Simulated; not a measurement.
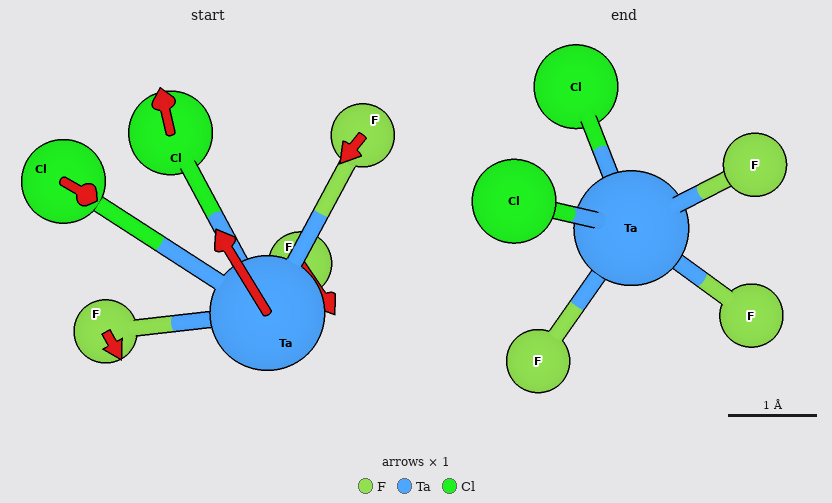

The structure of TaCl$_{2}$F$_{3}$ (coarse preliminary run) before (left) and after (right) a relaxation, at one scale. The red arrows give the displacements, at their true length.

The picture is a ball-and-stick view, seen from a free direction.

The start comes from a force field.

Theory: RKS PBE-D4/def2-SVP. Settings: force threshold 0.03 eV/Å; at most 200 steps.

Summarise the run.

The Ta atom moves most after the best rigid fit: 1.31 Å. Largest moves by element: Ta 1.31 Å, F 0.84 Å, Cl 0.74 Å. Among the contacts that change: Cl–F 2.111 → 3.348 Å, Cl–Cl 2.682 → 3.671 Å, Cl–Ta 2.873 → 2.273 Å, Cl–Ta 2.839 → 2.329 Å. Bond angles that change, for instance: F–Ta–Cl 47.2° → 106.8°, F–Ta–Cl 56.9° → 106.8°, Cl–Ta–Cl 56.0° → 105.8°. The energy falls by 12.366 eV in 9 geometry steps. The largest force component goes from 11 to 0.028 eV/Å. The run took roughly 90 core-seconds on a shared host.
